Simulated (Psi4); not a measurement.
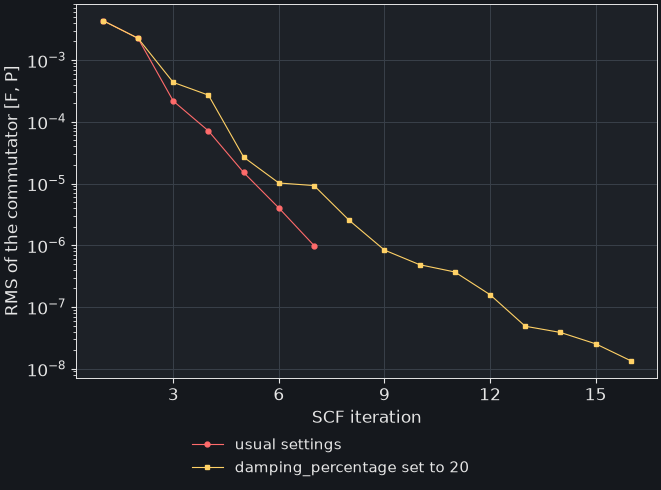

Two SCF runs that differ in one setting.
System: HS (charge −1).
Method: RHF TDHF, aug-cc-pV(T+d)Z in Psi4 1.11.

> Which runs converged, and in how many iterations?

“usual settings” converged in 7 iterations. “damping_percentage set to 20” converged in 16 iterations. Damping keeps part of the old density at each step, which slows an SCF that didn't need it. Both end at the same energy within 1 meV.

Of two timed runs behind this (inputs of 2 atoms), the shorter needed 4.8 s of wall time and the longer 5.4 s, on one thread of AMD EPYC 7R43 (Zen 3). The hosts were shared with other jobs, which can slow a run.
